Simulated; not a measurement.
# Scatterers in a linear Cu chain

Which defect blocks the current most, and in which spin?

Calculated with an electronic-structure code; DFT RPBE, plane waves, PAW; relaxation of a chain's period, in the first sound run; inputs show where later runs differ.

## Step 1: Starting point

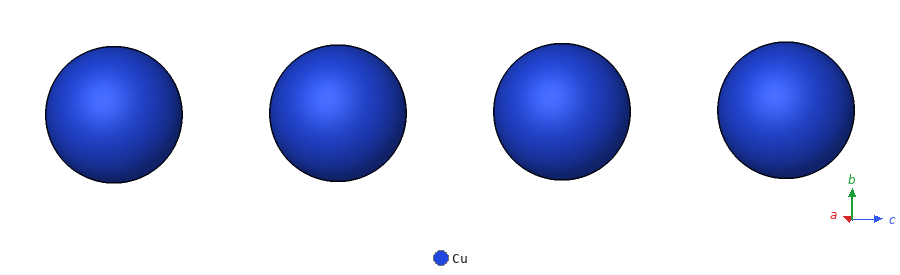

The starting structure, seen from the side, with the c axis across the page (copper blue). 1×1×3 cells are drawn. Some periodic images of atoms are drawn too.

The cell holds 1 atom: 1 Cu. Cell: a = 7.500 Å, b = 7.500 Å, c = 2.455 Å, α = 90.0°, β = 90.0°, γ = 90.0°. Vacuum lies along a and b. The structure's axis is c.

## Step 2: Relaxation of atoms and period

Band widths follow the bond lengths, so the chain is relaxed first. The atoms and the third cell vector are free; the box across stays fixed as vacuum. Moments are seeded so that a magnetic state can form if it lies lower. A Fermi-Dirac smearing is set since the result may be a metal. The pressure printed is a third of the stress's trace over the whole box, vacuum included; only the stress along the axis is relaxed.

File input.yaml:

```yaml
crystal:
  lattice:
    - [7.5, 0.0, 0.0]
    - [0.0, 7.5, 0.0]
    - [0.0, 0.0, 2.4552]
  atoms:
    - { symbol: Cu, position: [0.5, 0.5, 0.0], spin: 0.5 }
magnetization:
  spin_polarized: true
kpoints:
  mp_grid: { grid: [1, 1, 33] }
scf:
  occupations: { method: fermi_dirac, width: 0.05 }
hamiltonian:
  xc: rpbe
relax:
  cell: { fix: [a, b, alpha, beta, gamma] }
  max_steps: 60
```

Command:

```sh
dft run input.yaml --threads 4 --pin off --max-ram 8192MiB --backend cpu --events-out ev --progress --plain --runs-dir out
```

Numbers of over 12 decimals in the logs are rounded to 6 here.

The program printed:

```text
Engine: dft, aarch64-unknown-linux-gnu
Pseudopotentials: kind: paw
Pseudopotential: Cu, paw, valence charge 19, recommended cutoff 420 eV (normal), Cu.paw
Functional definition: RPBE
  parameter kappa = 0.804
  parameter beta = 0.066725
  exchange = rpbe_x(kappa = kappa, mu = beta*pi^2/3)
  correlation = pbe_c(beta = beta)
Crystal: 1 atoms, lattice volume = 138.105 Å³
Basis set: ecut = 420 eV, 2681 PW (Γ), exchange–correlation on 108×108×36 points (8 copies of the dense FFT grid, shifted against one another)
Bands: 14, of which v1, the nominal top of the filled ones, is band 10 counted from 1 (9 counted from 0)
Symmetry: 16 space group operations
Space group: P4/mmm (ITA 123), of the structure as read, at distance tolerance 5.2e-5 Å
Magnetic group: BNS 123.339 (UNI 999), of the structure as read, at distance tolerance 5.2e-5 Å
k-points: 17 of 33
Non-local potential: Cu, projectors of the file, l = 0: 3, l = 1: 2, l = 2: 3, l = 3: 1
PAW form: soft (Blöchl's): semilocal exchange-correlation on the pseudo side does not see the compensation charge
PAW frozen core: Cu, regenerated for the run's functional, and the local potential with it (the file was generated under x = pbe(κ = 0.804, μ = 0.219515), c = pbe(β = 0.066725))
PAW one-centre angular grid: Cu, 590 points (default); XC on 64 Gauss nodes
Initial density: superposition of atomic densities (neutral atoms: chi_scale 0, normalization atom)
Starting moments: Σ|m| = 0.5 μB on 1 of 1 site
Initial wavefunctions: pseudopotential atomic-orbital guess
Functional: x = rpbe, c = pbe(β = 0.066725)
SCF iter   1: F=—  HF=-6628.742014 eV  |F-HF|=—  |Δ(HF+E_count)|=         —  Δρ=2.64e-2 (↑2.64e-2 ↓1.34e-2)  dr2=1.32e0  dr2_m=7.68e-2  M=0.274 μB ∫|m|=0.304 μB  β_m=0.30  ethr=3.10e-3  ⟨swp⟩=4.9  Hψ=2675  notcnv=0
preconditioner: auto → LDOS  [metal: Δε(μ)=0.056 eV  Ē_g=5.966 eV  σ=0.050 eV  W_gap=0.26  n_scr=20 (ndim 8)  ℏωp=10.5 eV  f_vac=0.741  D(μ)=2.52/eV (n_scr^D=12)]
spin=Collinear: LDOS preconditioning applied to the charge; magnetization (m = ρ↑ − ρ↓) channel mixes plain (no charge-response kernel on spin).
SCF iter   2: F=—  HF=-6628.609245 eV  |F-HF|=—  |Δ(HF+E_count)|=   1.33e-1  Δρ=1.53e-2 (↑1.53e-2 ↓8.01e-3)  dr2=8.63e-2  dr2_m=1.62e-1  M=0.147 μB ∫|m|=0.166 μB  β_m=0.30  ethr=3.10e-3  ⟨swp⟩=2.7  Hψ=1063  notcnv=0  defer=7
preconditioner: auto → Resta (q_TF=auto, 1.960 Å⁻¹)  ε∞=3.7  [insulator: Δε(μ)=0.221 eV  Ē_g=6.415 eV  σ=0.050 eV  W_gap=0.52  n_scr=20 (ndim 8)  ℏωp=10.5 eV  f_vac=0.746  D(μ)=2.14/eV (n_scr^D=8)  ε∞_Penn≈3.7  vacuum switching on, ρ_ref=3.0e-3 e/Å³]
spin=Collinear: Resta preconditioning applied to the charge; magnetization (m = ρ↑ − ρ↓) channel mixes plain (no charge-response kernel on spin).
SCF iter   3: F=—  HF=-6628.616999 eV  |F-HF|=—  |Δ(HF+E_count)|=   7.75e-3  Δρ=1.16e-2 (↑1.16e-2 ↓6.24e-3)  dr2=4.66e-2  dr2_m=9.68e-2  M=0.136 μB ∫|m|=0.148 μB  β_m=0.30  ethr=4.54e-4  ⟨swp⟩=1.1  Hψ=472  notcnv=0  defer=7
SCF iter   4: F=—  HF=-6628.626796 eV  |F-HF|=—  |Δ(HF+E_count)|=   9.80e-3  Δρ=9.22e-3 (↑7.41e-3 ↓9.22e-3)  dr2=3.27e-3  dr2_m=8.69e-2  M=0.090 μB ∫|m|=0.100 μB  β_m=0.30  ethr=2.46e-4  ⟨swp⟩=2.0  Hψ=642  notcnv=0  defer=7
SCF iter   5: F=—  HF=-6628.636965 eV  |F-HF|=—  |Δ(HF+E_count)|=   1.02e-2  Δρ=7.45e-3 (↑5.61e-3 ↓7.45e-3)  dr2=2.84e-3  dr2_m=5.38e-2  M=0.074 μB ∫|m|=0.085 μB  β_m=0.30  ethr=1.72e-5  ⟨swp⟩=2.2  Hψ=800  notcnv=0  defer=7
SCF iter   6: F=—  HF=-6628.640037 eV  |F-HF|=—  |Δ(HF+E_count)|=   3.07e-3  Δρ=5.46e-3 (↑4.40e-3 ↓5.46e-3)  dr2=1.12e-3  dr2_m=3.07e-2  M=0.067 μB ∫|m|=0.077 μB  β_m=0.30  ethr=1.50e-5  ⟨swp⟩=2.0  Hψ=737  notcnv=0  defer=7
SCF iter   7: F=—  HF=-6628.641453 eV  |F-HF|=—  |Δ(HF+E_count)|=   1.42e-3  Δρ=3.64e-3 (↑3.64e-3 ↓3.56e-3)  dr2=6.75e-6  dr2_m=1.64e-2  M=0.065 μB ∫|m|=0.074 μB  β_m=0.30  ethr=5.87e-6  ⟨swp⟩=2.0  Hψ=746  notcnv=0  defer=7
Mixer restart at iter 7: flushing history
spin-set hold released at iteration 7 (site moments contracting): the magnetisation degrees of freedom join the quasi-Newton model from the next iteration; the mixer history was flushed
SCF iter   8: F=—  HF=-6628.642379 eV  |F-HF|=—  |Δ(HF+E_count)|=   9.25e-4  Δρ=3.25e-3 (↑2.70e-3 ↓3.25e-3)  dr2=2.85e-4  dr2_m=1.12e-2  M=0.056 μB ∫|m|=0.064 μB  β_m=0.51  ethr=3.55e-8  ⟨swp⟩=2.1  Hψ=853  notcnv=0  defer=7
SCF iter   9: F=—  HF=-6628.649893 eV  |F-HF|=—  |Δ(HF+E_count)|=   7.51e-3  Δρ=3.85e-3 (↑3.60e-3 ↓3.85e-3)  dr2=4.67e-2  dr2_m=3.20e-5  M=0.053 μB ∫|m|=0.056 μB  β_m=0.24  ethr=3.55e-8  ⟨swp⟩=4.1  Hψ=1404  notcnv=0  defer=7  recentre
SCF iter  10: F=—  HF=-6628.643787 eV  |F-HF|=—  |Δ(HF+E_count)|=   6.11e-3  Δρ=1.23e-3 (↑1.23e-3 ↓1.17e-3)  dr2=4.71e-6  dr2_m=1.82e-3  M=0.039 μB ∫|m|=0.045 μB  β_m=0.59  ethr=3.55e-8  ⟨swp⟩=4.1  Hψ=1434  notcnv=0  defer=7
SCF iter  11: F=—  HF=-6628.644192 eV  |F-HF|=—  |Δ(HF+E_count)|=   4.06e-4  Δρ=3.84e-4 (↑3.84e-4 ↓3.03e-4)  dr2=5.10e-6  dr2_m=1.49e-4  M=0.019 μB ∫|m|=0.022 μB  β_m=0.79  ethr=2.48e-8  ⟨swp⟩=2.8  Hψ=1048  notcnv=0  defer=7
SCF iter  12: F=—  HF=-6628.644285 eV  |F-HF|=—  |Δ(HF+E_count)|=   9.23e-5  Δρ=2.19e-4 (↑2.19e-4 ↓6.36e-5)  dr2=6.53e-5  dr2_m=8.98e-6  M=0.007 μB ∫|m|=0.008 μB  β_m=0.90  ethr=2.48e-8  ⟨swp⟩=2.2  Hψ=904  notcnv=0  defer=7
SCF iter  13: F=—  HF=-6628.644273 eV  |F-HF|=—  |Δ(HF+E_count)|=   1.18e-5  Δρ=1.00e-5 (↑8.95e-6 ↓1.00e-5)  dr2=1.79e-7  dr2_m=5.53e-8  M=-0.000 μB ∫|m|=0.000 μB  β_m=0.95  ethr=2.48e-8  ⟨swp⟩=2.1  Hψ=913  notcnv=0  defer=7
SCF iter  14: F=—  HF=-6628.644273 eV  |F-HF|=—  |Δ(HF+E_count)|=   5.71e-8  Δρ=1.85e-5 (↑2.65e-6 ↓1.85e-5)  dr2=2.29e-7  dr2_m=1.39e-7  M=0.001 μB ∫|m|=0.001 μB  β_m=0.95  ethr=5.26e-10  ⟨swp⟩=4.0  Hψ=1391  notcnv=0
SCF iter  15: F=—  HF=-6628.644273 eV  |F-HF|=—  |Δ(HF+E_count)|=   4.66e-8  Δρ=4.88e-6 (↑2.91e-6 ↓4.88e-6)  dr2=3.51e-9  dr2_m=1.91e-8  M=0.000 μB ∫|m|=0.000 μB  β_m=0.96  ethr=5.26e-10  ⟨swp⟩=2.0  Hψ=1488  notcnv=0
SCF iter  16: F=—  HF=-6628.644273 eV  |F-HF|=—  |Δ(HF+E_count)|=   9.96e-9  Δρ=2.47e-6 (↑2.47e-6 ↓6.54e-7)  dr2=3.04e-9  dr2_m=3.03e-9  M=0.000 μB ∫|m|=0.000 μB  β_m=0.98  ethr=1.84e-11  ⟨swp⟩=3.0  Hψ=1181  notcnv=0
SCF iter  17: F=—  HF=-6628.644273 eV  |F-HF|=—  |Δ(HF+E_count)|=   1.21e-9  Δρ=3.79e-7 (↑3.79e-7 ↓8.00e-8)  dr2=9.18e-11  dr2_m=6.35e-11  M=0.000 μB ∫|m|=0.000 μB  β_m=0.99  ethr=1.60e-11  ⟨swp⟩=2.6  Hψ=1034  notcnv=0
SCF iter  18: F=-6628.644273 eV  HF=-6628.644273 eV  |F-HF|=7.73e-11  |Δ(HF+E_count)|=  1.55e-11  Δρ=1.51e-8 (↑1.51e-8 ↓1.14e-8)  dr2=7.95e-14  dr2_m=2.13e-13  M=0.000 μB ∫|m|=0.000 μB  ethr=1.00e-12  ⟨swp⟩=2.1  Hψ=850  notcnv=0
[...]
iter 10 did not close the SCF: its close was put off for a magnetic moment that had not settled (scf_convergence_deferred on its scf_iter line)
SCF iter  10: F=-6628.668651 eV  HF=-6628.668651 eV  |F-HF|=1.49e-9  |Δ(HF+E_count)|=   1.90e-8  Δρ=6.76e-7 (↑2.49e-7 ↓6.76e-7)  dr2=6.76e-10  dr2_m=8.36e-11  M=0.000 μB ∫|m|=0.000 μB  β_m=0.98  ethr=1.81e-10  ⟨swp⟩=2.3  Hψ=1521  notcnv=0
SCF iter  11: F=-6628.668651 eV  HF=-6628.668651 eV  |F-HF|=1.00e-10  |Δ(HF+E_count)|=  7.08e-10  Δρ=7.78e-8 (↑6.10e-8 ↓7.78e-8)  dr2=1.23e-11  dr2_m=2.32e-12  M=-0.000 μB ∫|m|=0.000 μB  ethr=3.56e-12  ⟨swp⟩=1.3  Hψ=1255  notcnv=0
the starting moments were not kept: the SCF closed with an absolute magnetisation of 6.3e-6 μB, where they sum to 0.5 μB in size (1 site). That is at most 0.1 of that sum. Measured as dr2_m measures the in/out step, that magnetisation stands 4.6e-11 eV from none, at or under the dr2_threshold of 1.0e-7 eV: it is no larger than a step whose dr2_m would equal this threshold.
SCF 3 converged in 11 iterations: F = -6628.668651 eV  dr2 = 1.23e-11
relax step   3: F+E_penalty+E_count = -6628.66865060 eV  Δ(F+E_penalty+E_count) = -1.122e-2 eV  max|allowed force component| = 0.000e0 eV/Å  Δτ_max = 0.0000 Å  P = +0.033 GPa  Ω = 130.631 Å³  energy of the carried Pulay correction = +8.120e-4 eV  fix = [a, b, alpha, beta, gamma]  reactions: a -0.118, b -0.118 GPa  (11 SCF iters, dr2 threshold 1.00e-7 eV, accepted)
[...]
relax step   4: F+E_penalty+E_count = -6628.66983297 eV  Δ(F+E_penalty+E_count) = -1.182e-3 eV  max|allowed force component| = 0.000e0 eV/Å  Δτ_max = 0.0000 Å  P = -0.074 GPa  Ω = 131.863 Å³  energy of the carried Pulay correction = +6.764e-4 eV  fix = [a, b, alpha, beta, gamma]  reactions: a -0.118, b -0.118 GPa  (10 SCF iters, dr2 threshold 1.00e-7 eV, accepted)
Basis set: ecut = 420 eV, 2551 PW (Γ), exchange–correlation on 108×108×32 points (8 copies of the dense FFT grid, shifted against one another)
Initial wavefunctions: pseudopotential atomic-orbital guess (no wavefunctions were taken with the density)
iter 1 solved again at ethr=1.68e-7 eV; its pass at ethr=3.10e-3 eV (dr2=3.20e-5 eV) is discarded
SCF iter   1: F=—  HF=-6628.669052 eV  |F-HF|=—  |Δ(HF+E_count)|=         —  Δρ=3.60e-5 (↑3.60e-5 ↓3.60e-5)  dr2=1.16e-6  dr2_m=6.58e-13  M=0.000 μB ∫|m|=0.000 μB  β_m=0.30  ethr=1.68e-7  ⟨swp⟩=3.1  Hψ=4018  notcnv=0
preconditioner: auto → Resta (q_TF=auto, 1.975 Å⁻¹)  ε∞=3.5  [insulator: Δε(μ)=0.152 eV  Ē_g=6.717 eV  σ=0.050 eV  W_gap=0.63  n_scr=20 (ndim 8)  ℏωp=10.7 eV  f_vac=0.754  D(μ)=1.52/eV (n_scr^D=8)  ε∞_Penn≈3.5  vacuum switching on, ρ_ref=3.3e-3 e/Å³]
spin=Collinear: Resta preconditioning applied to the charge; magnetization (m = ρ↑ − ρ↓) channel mixes plain (no charge-response kernel on spin).
SCF iter   2: F=—  HF=-6628.669057 eV  |F-HF|=—  |Δ(HF+E_count)|=   5.25e-6  Δρ=5.04e-5 (↑5.04e-5 ↓5.04e-5)  dr2=7.09e-6  dr2_m=4.16e-13  M=0.000 μB ∫|m|=0.000 μB  β_m=0.30  ethr=6.09e-9  ⟨swp⟩=2.0  Hψ=760  notcnv=0
SCF iter   3: F=—  HF=-6628.669058 eV  |F-HF|=—  |Δ(HF+E_count)|=   6.76e-7  Δρ=1.89e-5 (↑1.89e-5 ↓1.89e-5)  dr2=2.49e-7  dr2_m=2.92e-13  M=0.000 μB ∫|m|=0.000 μB  β_m=0.22  ethr=6.09e-9  ⟨swp⟩=2.0  Hψ=664  notcnv=0
SCF iter   4: F=—  HF=-6628.669058 eV  |F-HF|=—  |Δ(HF+E_count)|=   6.07e-7  Δρ=9.00e-6 (↑9.00e-6 ↓9.00e-6)  dr2=6.06e-8  dr2_m=1.52e-13  M=0.000 μB ∫|m|=0.000 μB  β_m=0.68  ethr=1.31e-9  ⟨swp⟩=2.9  Hψ=809  notcnv=0
SCF iter   5: F=—  HF=-6628.669058 eV  |F-HF|=—  |Δ(HF+E_count)|=   2.02e-7  Δρ=2.83e-6 (↑2.81e-6 ↓2.83e-6)  dr2=2.39e-8  dr2_m=9.12e-14  M=0.000 μB ∫|m|=0.000 μB  β_m=0.84  ethr=3.19e-10  ⟨swp⟩=2.0  Hψ=770  notcnv=0
SCF iter   6: F=—  HF=-6628.669058 eV  |F-HF|=—  |Δ(HF+E_count)|=   4.67e-9  Δρ=2.70e-7 (↑2.70e-7 ↓2.59e-7)  dr2=1.46e-10  dr2_m=6.13e-14  M=0.000 μB ∫|m|=0.000 μB  β_m=0.87  ethr=1.26e-10  ⟨swp⟩=2.5  Hψ=648  notcnv=0
SCF iter   7: F=—  HF=-6628.669058 eV  |F-HF|=—  |Δ(HF+E_count)|=   6.14e-8  Δρ=7.59e-8 (↑7.59e-8 ↓6.43e-8)  dr2=1.29e-11  dr2_m=5.09e-14  M=0.000 μB ∫|m|=0.000 μB  β_m=0.94  ethr=1.00e-12  ⟨swp⟩=2.1  Hψ=602  notcnv=0
SCF iter   8: F=-6628.669058 eV  HF=-6628.669058 eV  |F-HF|=4.55e-12  |Δ(HF+E_count)|=  1.82e-12  Δρ=1.37e-8 (↑3.70e-9 ↓1.37e-8)  dr2=3.16e-13  dr2_m=3.66e-14  M=0.000 μB ∫|m|=0.000 μB  ethr=1.00e-12  ⟨swp⟩=4.1  Hψ=1553  notcnv=0
the starting moments were not kept: the SCF closed with an absolute magnetisation of 5.9e-7 μB, where they sum to 0.5 μB in size (1 site). That is at most 0.1 of that sum. Measured as dr2_m measures the in/out step, that magnetisation stands 9.4e-13 eV from none, at or under the dr2_threshold of 1.0e-11 eV: it is no larger than a step whose dr2_m would equal this threshold.
SCF 5 converged in 8 iterations: F = -6628.669058 eV  dr2 = 3.16e-13
relax step   5: F+E_penalty+E_count = -6628.66905829 eV  Δ(F+E_penalty+E_count) = +7.747e-4 eV  max|allowed force component| = 0.000e0 eV/Å  Δτ_max = 0.0000 Å  P = -0.072 GPa  Ω = 131.863 Å³  fix = [a, b, alpha, beta, gamma]  reactions: a -0.116, b -0.116 GPa  stress off target by 1.63e-2 GPa on what of the cell is left free  SCF on the basis re-selected at this cell (its energy is not comparable with the rows above)  (8 SCF iters)
basis re-selected at this cell: Δ(F+E_penalty+E_count) = +7.747e-4 eV, ΔP = +0.002 GPa vs the last step (what re-selecting the basis moved, of the pressure what is left beyond the Pulay correction that the steps carried, after the strain that the cell walked since its last selection, with what the two solves' SCF thresholds leave and, on support functions, any second-order correction that the steps lacked; it is no measure of the basis error at this ecutwfc). The dense FFT grid was sized anew with the basis: this SCF ran on 54×54×16 points, the steps before it on 54×54×18, so part of this shift can come from that change (see relax.cell in the input reference). [rest of the remark cut]
SCF converged after 8 iterations
Magnetization: 0.0000 μB (9.5000 up, 9.5000 down)
Absolute magnetization: 0.0000 μB (∫|ρ↑−ρ↓|, with the PAW one-centre terms)
Spin contamination: 0.0000 ħ² per cell (⟨S²⟩ above its minimum at these occupations)
Per-site moments (μB) at R_I (Å): [(5.652006452166523e-7, 0.966999)]
Free energy (F): -6628.669058 eV
Harris-Foulkes:  -6628.669058 eV  (|F-HF|=4.55e-12)
Internal energy: -6628.654876 eV  (E = F + TS)
E sigma→0 (E₀):  -6628.661967 eV
Entropy (-TS):   -0.014182 eV (-14.182 meV/atom)
Fermi energy:    -3.149002 eV
--- Per-component energies (eV) ---
  E_band       = -699.327956
  E_kinetic    = 299.794886
  E_local      = -9142.248436  (includes V_loc(G=0)·N_el)
  E_nonlocal   = 401.722350
  E_hartree    = 4162.087917
  E_xc         = -86.040357
  E_vxc        = -110.226611  (∫ρ·V_xc dr)
  E_paw        = -1679.577576  (= ΣΔE_a)
  E_vpaw       = -472.546208  (= ΣTr[D̂ρ^β])
  E_aug_tail   = 0.000293  (compensation charges beyond the density's cutoff)
  E_ewald      = -584.351691
  E_core_change = -0.042261  (= ΣΔE_core)
  E_smearing   = -0.014182  (= −TS)
  E_closure    = 0.000000  (closes the sum)
  Σ components = -6628.669058   (vs F -6628.669058, Δ=0.00e0)
--- Forces (eV/Å), atoms counted from 1 ---
  atom   1  Cu     0.00000000    -0.00000000     0.00000000
  max |Σ_I F_I| component: 2.52e-29 eV/Å
--- Stress (GPa, compression-positive) ---
       -0.116002       0.000000       0.000000
        0.000000      -0.116002       0.000000
        0.000000       0.000000       0.016279
  P = ⅓ Tr σ = -0.0719 GPa (-0.719 kbar)
--- Relaxed structure (4 steps of the walk, 4 accepted, 1 SCFs on fresh bases) ---
  F+E_penalty+E_count = -6628.66905829 eV   max|allowed force component| = 0.000e0 eV/Å   (the final SCF, on the basis selected at the relaxed cell)
  cell:  # Å, volume = 131.8634 Å³
    - [7.5, 0.0, 0.0]
    - [0.0, 7.5, 0.0]
    - [0.0, 0.0, 2.344239]
  atoms:
    - { symbol: Cu, position: [0.5, 0.5, 0.0] }
```

Run time: 8.5 s. Hardware: 4 threads of Arm Neoverse V1, shared host; peak memory 0.4 GiB.

The steps of the relaxation:

| step | energy less that of the first step (eV) | largest force component (eV/Å) | pressure (GPa) | volume (Å³) |
| --- | --- | --- | --- | --- |
| 1 | 0.0000 | 0.0000 | -0.47 | 138.10 |
| 2 | -0.0132 | 0.0000 | -0.37 | 136.09 |
| 3 | -0.0244 | 0.0000 | 0.03 | 130.63 |
| 4 | -0.0256 | 0.0000 | -0.07 | 131.86 |
| 5* | -0.0248 | 0.0000 | -0.07 | 131.86 |

Relaxation steps marked * repeat the geometry before them on a plane-wave basis chosen anew for their cell, so energy and pressure can jump there.

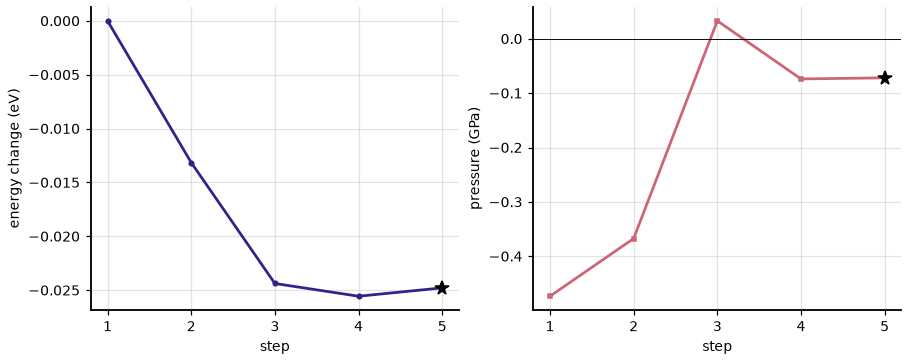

Energy and pressure along the relaxation. Stars mark steps on a basis chosen anew.

| cell as run | before | after | change |
| --- | --- | --- | --- |
| c (Å) | 2.455 | 2.344 | -4.5 % |

The relaxed structure:

```xyz
1
Lattice="7.5000 0.0000 0.0000 0.0000 7.5000 0.0000 0.0000 0.0000 2.3442" Properties=species:S:1:pos:R:3
Cu    3.7500    3.7500    0.0000
```

This step gave:

| Quantity | Value |
| --- | --- |
| energy at zero smearing | -6628.6620 eV |
| cell length along the wire | 2.344 Å |

The cell's length comes to 2.344 Å with no moment.

[end of part 1 of 5]

[Logs are printed without paths, hosts, clocks, repeated set-up lines and the standing remarks that a program may print on its own settings, such as how far it seeks lower states.]

[Hosts, paths, dates, database ids (printed as entryN), source tags and the programs' standing remarks are cut or masked in the printed files.]
